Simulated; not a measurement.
# Neighbours in CdH₂, shell by shell

CdH₂ (space group P3̄m1, No. 164), a = 3.128 Å and c = 4.152 Å. The picture shows the structure after relaxing cell and atoms with PBE with D4 dispersion.

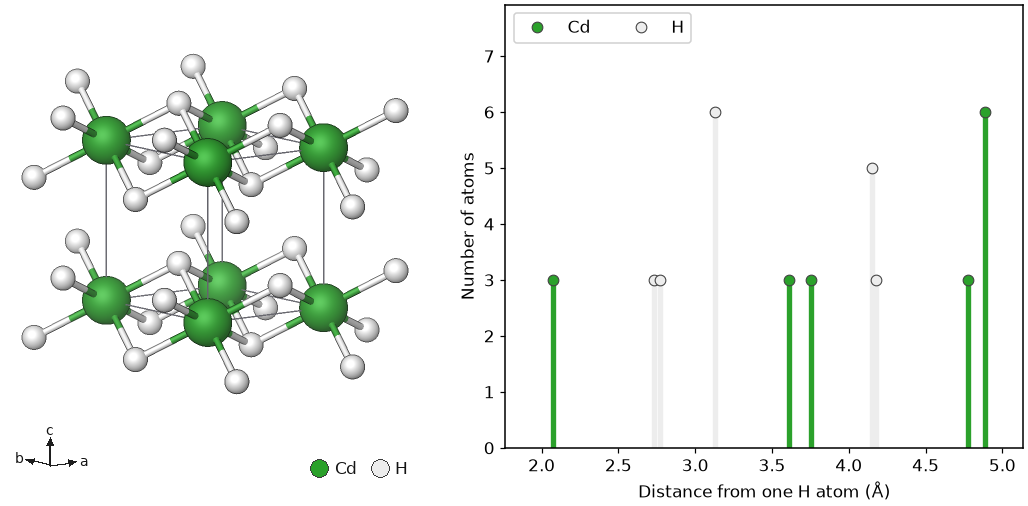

Counting outward from one H, the atoms come in shells: 3 Cd at 2.08 Å, 3 H at 2.73 Å, 3 H at 2.77 Å and 6 H at 3.13 Å. These are the distances at which a pair distribution function of the crystal peaks. The nearest other H atoms lie 2.73 Å away, 1.32 times as far as the first shell.

| distance (Å) | element | atoms |
| --- | --- | --- |
| 2.076 | Cd | 3 |
| 2.731 | H | 3 |
| 2.772 | H | 3 |
| 3.128 | H | 6 |
| 3.611 | Cd | 3 |
| 3.754 | Cd | 3 |
| 4.152 | H | 5 |
| 4.180 | H | 3 |
| 4.778 | Cd | 3 |
| 4.886 | Cd | 6 |

This arrangement was built for the calculation; it isn't taken from a measured crystal.

The run (cell relaxation, PBE+D4, CdH2, 3 atoms, k-mesh 12×12×8, cutoff 420 eV) took 23 s on 2 threads of AMD EPYC 7R43 (Zen 3), shared host.
